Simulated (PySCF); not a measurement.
The calculation's input:

```
{"job": {"kind": "uv", "xc": "CAM-B3LYP", "basis": "def2-SVPD", "nstates": 8, "ntriplets": 3}, "charge": 0, "multiplicity": 1}
C      2.688788     0.344068     0.318881
O      1.630954    -0.279017     0.999533
C      0.365900    -0.210046     0.468073
C     -0.632316    -0.802917     1.118854
C     -2.033323    -0.760128     0.587351
Ge    -1.843793     0.285224    -1.080632
C      0.105459     0.519361    -0.822772
H      3.575633     0.157801     0.923566
H      2.843330    -0.080742    -0.678789
H      2.540527     1.425566     0.229215
H     -0.443742    -1.325204     2.043901
H     -2.410235    -1.770727     0.418290
H     -2.703430    -0.292113     1.311156
H     -2.187971    -0.443432    -2.352073
H     -2.593785     1.589757    -1.123867
H      0.694076     0.087292    -1.633484
H      0.396933     1.567288    -0.737114
```

Launched as:

```sh
OMP_NUM_THREADS=1 python probes_run.py task.json out
```

Geometry: GFN2-xTB.

Theory: PySCF 2.14.0, CAM-B3LYP/def2-SVPD, SCF density, gas phase.

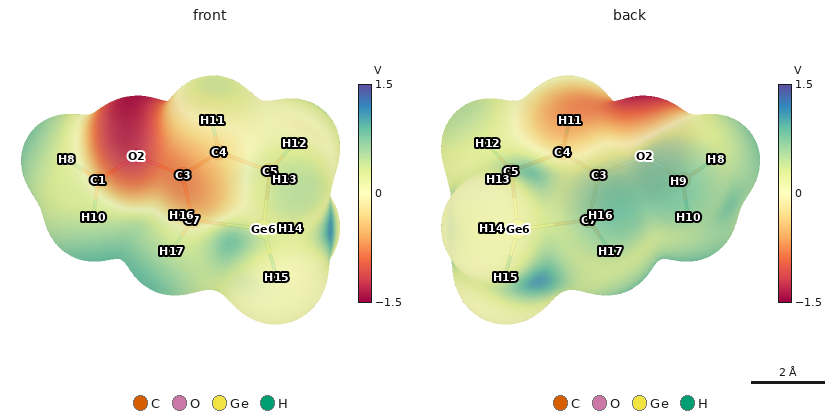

C₅H₁₀GeO (SMILES COC1=C[CH2][GeH2][CH2]1). The molecular electrostatic potential painted on the density surface at 0.002 e/bohr³, seen from the front and from behind; the colour scale runs from red (negative) to blue (positive).

> Where is the surface potential most negative and most positive?

The most negative region (about −1.4 V) lies over O2, the most positive (about +1.1 V) over Ge6. O2 is a likely acceptor of a hydrogen bond.

> What dipole moment does the calculation give?

Its dipole moment is 1.43 D.

The TDDFT CAM-B3LYP/def2-SVPD run behind this (17 atoms in its input) needed 63 s on one thread of Intel Xeon 6975P-C, with a peak memory of 1.2 GiB. The host was shared with other jobs.
